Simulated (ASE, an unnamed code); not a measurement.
# Electronic structure of random wurtzite alloy of AlN and GaN (72 atoms), part 2 of 2

What does DFT give for random wurtzite alloy of AlN and GaN (72 atoms) as built?

unnamed code; Kohn-Sham DFT, PBEsol, PAW (set soft_2), plane waves.

The cell: 27 Al, 36 N and 9 Ga. The host structure and its lattice constant were typed by rule, without a check against the phase diagram. Only the Γ point is sampled, in a cell whose shortest periodic width is 8 Å.

So far. Step 2 (Plane-wave single point): Between -18 and -14 eV lie 133 more states.

## Step 3: Structure statistics

Bonds and neighbours are counted at the geometry of the runs.

Density 4.02 g/cm³, 10.68 Å³ an atom.

Pair distribution functions g(r), in bins of 0.2 Å:

| r (Å) | total | N-N | N-Al | N-Ga | Al-Al | Al-Ga | Ga-Ga |
| --- | --- | --- | --- | --- | --- | --- | --- |
| 1.80 | 1.75 | 0.00 | 3.69 | 2.96 | 0.00 | 0.00 | 0.00 |
| 2.00 | 2.92 | 0.00 | 5.70 | 6.35 | 0.00 | 0.00 | 0.00 |
| 2.20 | 0.00 | 0.00 | 0.00 | 0.00 | 0.00 | 0.00 | 0.00 |
| 2.40 | 0.00 | 0.00 | 0.00 | 0.00 | 0.00 | 0.00 | 0.00 |
| 2.60 | 0.00 | 0.00 | 0.00 | 0.00 | 0.00 | 0.00 | 0.00 |
| 2.80 | 0.00 | 0.00 | 0.00 | 0.00 | 0.00 | 0.00 | 0.00 |
| 3.00 | 1.92 | 3.75 | 0.17 | 0.30 | 3.74 | 3.19 | 3.19 |
| 3.20 | 3.78 | 6.75 | 0.70 | 0.57 | 6.88 | 6.95 | 8.45 |
| 3.40 | 0.00 | 0.00 | 0.00 | 0.00 | 0.00 | 0.00 | 0.00 |
| 3.60 | 2.35 | 0.00 | 4.57 | 5.10 | 0.00 | 0.00 | 0.00 |
| 3.80 | 0.49 | 0.00 | 1.11 | 0.61 | 0.00 | 0.00 | 0.00 |
| 4.00 | 0.00 | 0.00 | 0.00 | 0.00 | 0.00 | 0.00 | 0.00 |
| 4.20 | 0.00 | 0.00 | 0.00 | 0.00 | 0.00 | 0.00 | 0.00 |
| 4.40 | 2.62 | 2.63 | 2.61 | 2.61 | 2.51 | 2.99 | 1.55 |
| 4.60 | 0.00 | 0.00 | 0.00 | 0.00 | 0.00 | 0.00 | 0.00 |
| 4.80 | 1.65 | 0.00 | 3.29 | 3.27 | 0.00 | 0.00 | 0.00 |
| 5.00 | 0.35 | 0.67 | 0.01 | 0.04 | 0.66 | 0.70 | 0.60 |
| 5.20 | 0.00 | 0.00 | 0.00 | 0.00 | 0.00 | 0.00 | 0.00 |
| 5.40 | 2.60 | 5.21 | 0.00 | 0.00 | 5.05 | 5.72 | 3.62 |
| 5.60 | 0.15 | 0.02 | 0.30 | 0.21 | 0.00 | 0.04 | 0.00 |
| 5.80 | 1.34 | 0.49 | 2.19 | 2.22 | 0.56 | 0.36 | 0.44 |
| 6.00 | 1.50 | 2.41 | 0.56 | 0.62 | 2.36 | 2.50 | 2.58 |
| 6.20 | 1.20 | 1.19 | 1.22 | 1.23 | 1.12 | 1.22 | 1.16 |
| 6.40 | 0.34 | 0.11 | 0.57 | 0.48 | 0.17 | 0.13 | 0.00 |
| 6.60 | 1.70 | 0.00 | 3.36 | 3.47 | 0.00 | 0.00 | 0.00 |
| 6.80 | 0.15 | 0.00 | 0.30 | 0.29 | 0.00 | 0.00 | 0.00 |
| 7.00 | 1.65 | 2.08 | 1.22 | 1.20 | 2.00 | 2.37 | 1.24 |
| 7.20 | 0.23 | 0.00 | 0.45 | 0.47 | 0.00 | 0.00 | 0.00 |

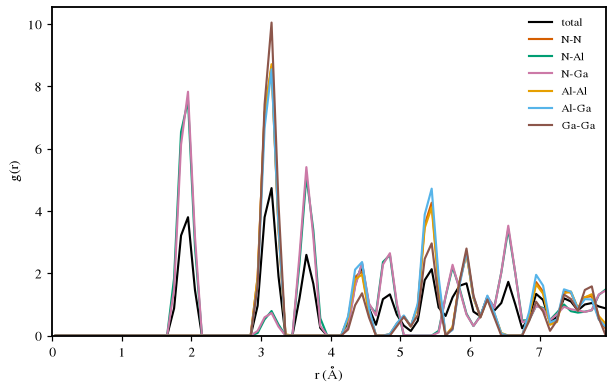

Pair distribution functions, lightly smoothed.

Bonds by pair of elements; cutoffs follow the first minimum of g(r), held within bounds set by covalent radii, and pairs that aren't listed don't count as bonded:

```
pair A-B  cutoff (Å)  bonds  mean length (Å)  spread (Å)  shortest (Å)  B about A  A about B
    N-Al        2.33    108             1.91       0.027          1.83          3          4
    N-Ga        2.33     36             1.91       0.022          1.87          1          4
```

How many atoms have how many bonded neighbours:

```
element  mean   4
     Al     4  27
     Ga     4   9
      N     4  36
```

Bond angles, per cent of each kind in bins of 5°:

| angle (°) | N-Al-N | Al-N-Al | Al-N-Ga | N-Ga-N | Ga-N-Ga |
| --- | --- | --- | --- | --- | --- |
| 100–105 | 1.8 | 0.0 | 0.0 | 0.0 | 6.7 |
| 105–110 | 61.1 | 62.6 | 66.7 | 57.4 | 60.0 |
| 110–115 | 37.0 | 36.6 | 33.3 | 42.6 | 33.3 |
| 115–120 | 0.0 | 0.8 | 0.0 | 0.0 | 0.0 |

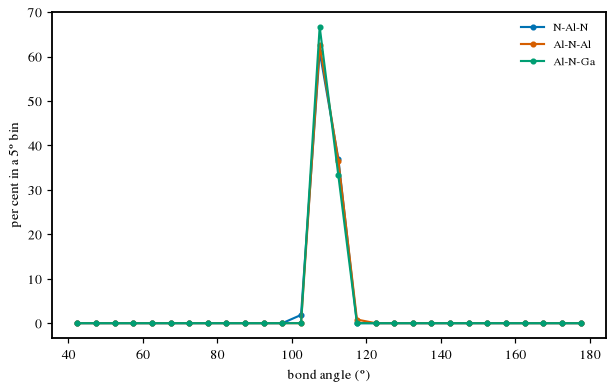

Distributions of the most common bond angles.

Bond angles (no mean is given where the spread exceeds 20°):

```
  angle  count  mean (°)  spread (°)
 N-Al-N    162       110         1.7
Al-N-Al    123       110         1.6
Al-N-Ga     78       110         1.5
 N-Ga-N     54       110         1.4
Ga-N-Ga     15       109         1.6
```

Rings of the network by King's shortest-path rule, up to 12 atoms, one path for each pair of neighbours; H, halogens, alkali and alkaline-earth atoms are left out, and the last column divides by all other atoms, bonded or not:

```csv
ring size (atoms),rings,per network atom
6,142,1.97
```

First main peaks of g(r), for some of the pairs, lie near 3.12 Å (N-N), 1.91 Å (N-Al), 1.91 Å (N-Ga), 3.12 Å (Al-Al), 3.11 Å (Al-Ga) and 3.12 Å (Ga-Ga). With the cutoffs above, all Al atoms have 4, all Ga atoms have 4 and all N atoms have 4 bonded neighbours. The N-Al-N angle averages 110° with a spread of 1.7°. All rings counted have 6 atoms.

The surroundings of N12, which bears the longest force, nearest first, numbered as they follow in the input and with coordinates relative to it.

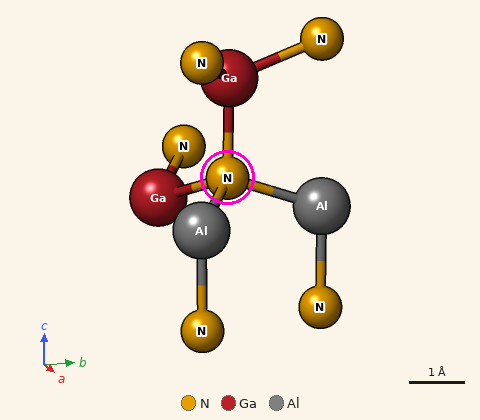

The atoms of the table, within 3.1 Å (arrows a, b, c point along x, y, z); some may hide others; the central atom is ringed.

| atom | x | y | z | distance (Å) | bonds | Löwdin charge (e) | Fx | Fy | Fz (eV/Å) |
| --- | --- | --- | --- | --- | --- | --- | --- | --- | --- |
| N12 | 0.00 | 0.00 | 0.00 | 0.00 | 4 | -0.88 | 1.10 | 0.31 | -1.26 |
| Ga13 | 0.01 | 0.03 | 1.87 | 1.87 | 4 | 0.75 | -0.41 | -0.64 | 0.65 |
| Ga51 | -1.53 | -0.91 | -0.62 | 1.89 | 4 | 0.75 | -0.12 | -0.53 | 0.03 |
| Al11 | 0.00 | 1.79 | -0.62 | 1.90 | 4 | 1.09 | -0.03 | 0.35 | 0.41 |
| Al3 | 1.58 | -0.91 | -0.63 | 1.93 | 4 | 1.10 | -0.16 | 0.21 | 0.47 |
| N10 | -0.03 | 1.77 | -2.52 | 3.08 | 4 | -1.02 | 0.38 | 0.62 | -0.33 |
| N6 | 1.56 | -0.90 | 2.51 | 3.09 | 4 | -0.82 | 0.45 | 0.13 | 0.50 |
| N14 | 0.01 | 1.79 | 2.52 | 3.09 | 4 | -0.95 | -0.10 | 1.16 | 0.19 |
| N2 | 1.57 | -0.89 | -2.52 | 3.10 | 4 | -1.01 | 0.46 | 0.11 | -0.24 |
| N60 | -3.10 | -0.02 | -0.02 | 3.10 | 4 | -0.95 | -0.99 | 0.43 | 0.23 |

The column of bonds counts only the pairs N-Al within 2.33 Å, N-Ga within 2.33 Å; other neighbours, such as metal atoms beside each other in a compound, aren't counted, and periodic images can show an atom twice.

## Step 4: Results

- free energy per atom: -855.0145 eV/atom
- density: 4.016 g/cm³
- pressure: 0.7284 GPa
- r.m.s. force component: 0.5053 eV/Å
- gap (highest filled to lowest empty level): 3.414 eV
- wall time of the 1 DFT run: 4.3 s

The highest filled and lowest empty levels differ by 3.41 eV at Γ alone; the mesh holds the band edges only if they fold onto it, so the gap at this level can be narrower or closed, while semilocal functionals tend to narrow gaps against experiment. With the cutoffs above, all Al atoms have 4, all Ga atoms have 4 and all N atoms have 4 bonded neighbours.

**Limits.** The geometry was built by rule, was displaced at random and isn't relaxed at this level: its force components are 0.51 eV/Å r.m.s.

Cost of the run (unnamed code, SCF and DOS, PBEsol, Al3GaN4, 72 atoms, k-mesh 1×1×1, cutoff 420 eV): 4.3 s of wall time on 8 threads of Arm Neoverse V2, shared host.

[Logs are printed without paths, hosts, clocks, repeated set-up lines and the standing remarks that a program may print on its own settings, such as how far it seeks lower states.]

[Hosts, paths, dates, database ids (printed as entryN), source tags and the programs' standing remarks are cut or masked in the printed files.]
